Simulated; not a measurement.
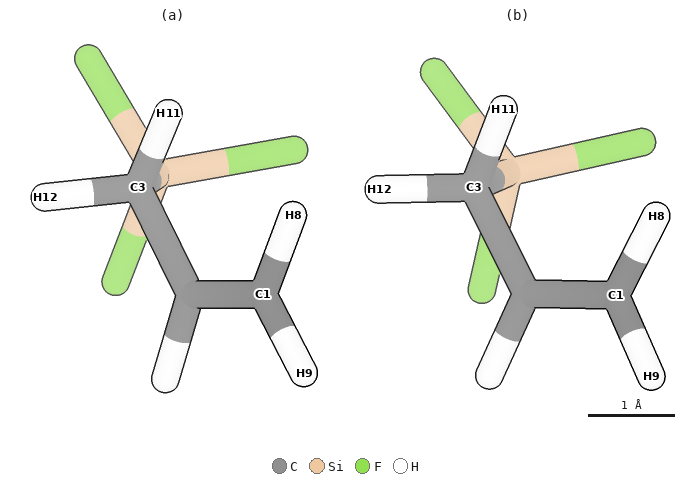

The structure of C3H5F3Si (coarse preliminary run) before (left) and after (right) a relaxation, at one scale.

Style: stick. Shown from a free direction.

The start comes from a force field.

Computed with an electronic-structure code, RKS PBE-D4/def2-SVP. Set-up: force threshold 0.03 eV/Å; at most 200 steps.

> Describe what moved and what it gained.

After 8 accepted moves (9 points after the start) the energy has fallen by 0.292 eV. Largest force component: 3.3 eV/Å at the start, 0.028 eV/Å at the end. The line search rejected the trial step at point 3 of the run, counted from 0. The largest move after the best rigid fit is that of an H atom, 0.29 Å. Largest moves by element: H 0.29 Å, F 0.28 Å, C 0.19 Å, Si 0.13 Å. Among the contacts that change: F–Si 1.561 → 1.621 Å, C–H 1.059 → 1.103 Å, F–Si 1.657 → 1.619 Å, C–C 1.535 → 1.505 Å. Bond angles that change, for instance: C–C–H 103.8° → 111.5°, Si–C–H 112.7° → 108.0°, C–Si–F 107.4° → 111.9°. The run took 14 s on 4 threads of Arm Neoverse V2, with other jobs on the host.
